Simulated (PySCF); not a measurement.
C₅H₄ClF₄ (SMILES F/C([CH]C(F)(F)F)=C\CCl) (doublet)

The calculation's input:

```
{"job": {"kind": "epr", "basis": "pcH-1"}, "charge": 0, "multiplicity": 2}
F      0.084658     1.353452     0.505998
C      0.009997     0.078624     0.090657
C     -1.240391    -0.479215    -0.030997
C     -2.487052     0.272821     0.284656
F     -2.546324     0.679216     1.566328
F     -2.646691     1.377145    -0.464580
F     -3.572816    -0.486616     0.078450
C      1.205715    -0.574935    -0.155755
C      2.515908     0.079133    -0.070461
Cl     3.161946     0.223329    -1.765296
H     -1.361764    -1.493910    -0.362272
H      1.164640    -1.594865    -0.500077
H      3.249889    -0.522273     0.465672
H      2.461608     1.087619     0.335511
```

Launched as:

```sh
OMP_NUM_THREADS=1 python probes_run.py task.json out
```

Geometry: GFN2-xTB.

Level of theory: UKS B3LYP, pcH-1 on C Cl F H, non-relativistic, mean-field spin-orbit, GIAO in PySCF.

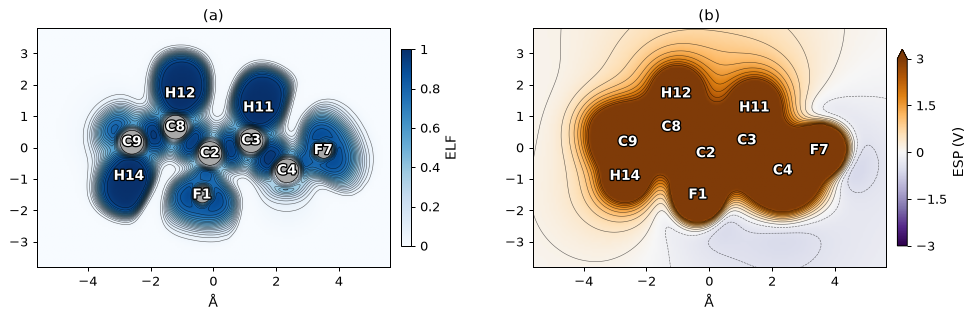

Figure 1. (a) electron localisation function; (b) electrostatic potential on the plane of atoms C4, C3 and H11. Grey discs cover the atomic cores in the ELF map.

Question: Interpret the plot.

Answer: Atoms in the plane: F, C and H. C–F (1.34 Å): the ELF peaks at about 0.85 between the atoms (a shared but strongly polarised pair). C–C (1.37 Å): the ELF peaks at about 0.95 between the atoms, as expected for localised, covalent bonding. C–H (1.07 Å): the ELF climbs to about 1 towards the hydrogen, as it does in any bond to H; an ordinary covalent bond to hydrogen. C–C (1.47 Å): the ELF peaks at about 0.95 between the atoms, as expected for a covalent bond. The ELF also peaks beside F1 and F7, away from the bonds: non-bonding electrons, paired or unpaired. In this plane, outside the dense part of the molecule, the potential is most negative (−0.6 V) near F7.

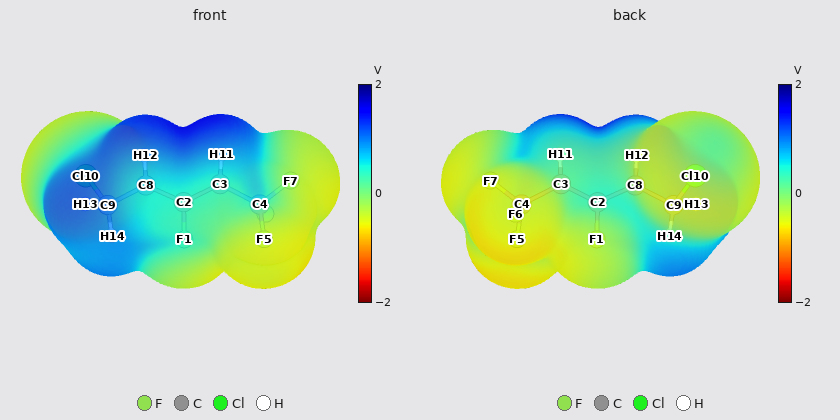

Figure 2. The electrostatic potential painted on the density surface at 0.001 e/bohr³, seen from the front and from behind; red is negative and blue positive.

Question: Where is the surface potential most negative and most positive?

Answer: The most negative region (about −0.7 V) lies over F5 and F6, the most positive (about +1.5 V) over H11 and H12.

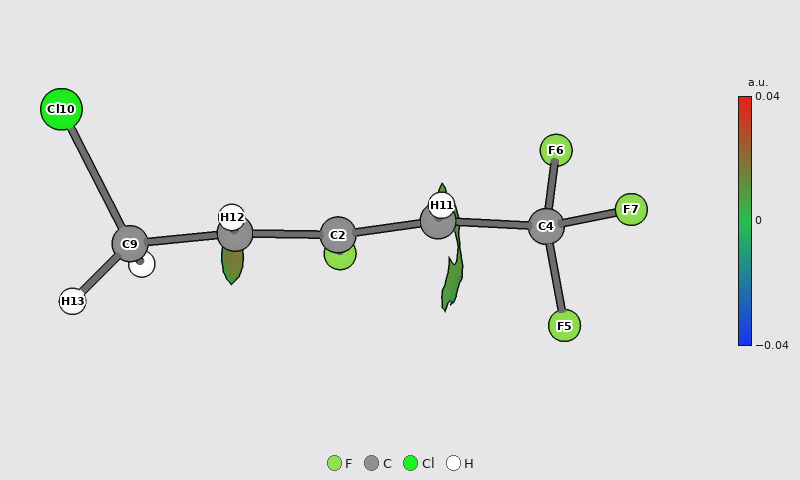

Figure 3. Non-covalent interaction (NCI) plot: the surface where the reduced density gradient is 0.5, for densities under 0.05 a.u., coloured by sign(λ₂)ρ; seen from one side.

Question: What holds or crowds the atoms apart from the covalent bonds?

Answer: Between F1 and C2 on one side and C4 and F6 on the other: a weak contact, attractive (blue-green) on one side and crowded (olive to red) on the other; between C4 and F5 on one side and F1 and C2 on the other: a weak contact, attractive (blue-green) on one side and crowded (olive to red) on the other; between H14 and C9 on one side and F1 and C2 on the other: a weak contact, attractive (blue-green) on one side and crowded (olive to red) on the other.

Time and hardware: the PySCF run behind this (14 atoms in its input) took 1.8 min of wall time on one thread of Arm Neoverse V2, with a peak memory of 1.1 GiB. The host was shared, so the time is rough.
